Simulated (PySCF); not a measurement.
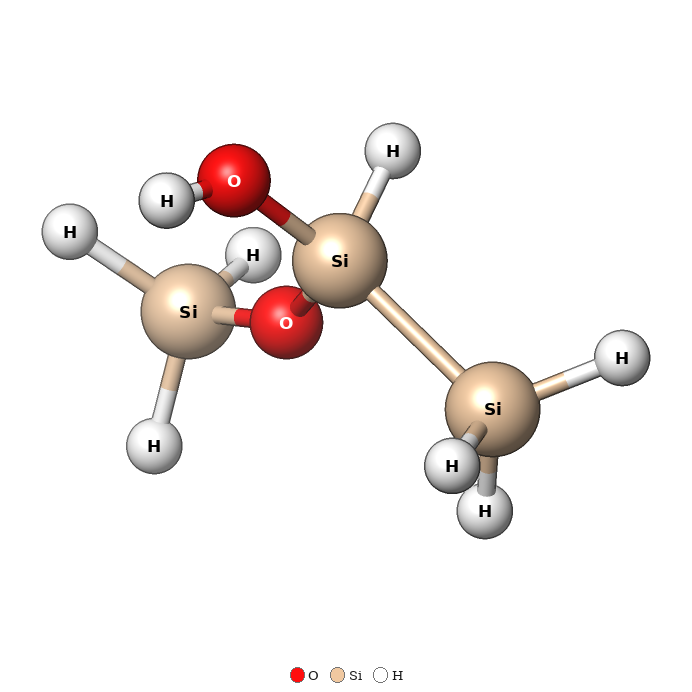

Geometry: a frame of a GFN2-xTB molecular-dynamics simulation, not a minimum. Level of theory: PBE0/pcSseg-1, gas phase (PySCF 2.14.0).

Give the dipole moment at this level.

Answer. 1.85 D.

What is the LUMO energy (Kohn–Sham orbital)?

Answer. −0.70 eV.

What is the HOMO energy (Kohn–Sham orbital)?

Answer. −7.63 eV.

The PBE0/pcSseg-1 NMR shielding run behind this (13 atoms in its input) needed 33 s (wall time) on one thread (processor not recorded).
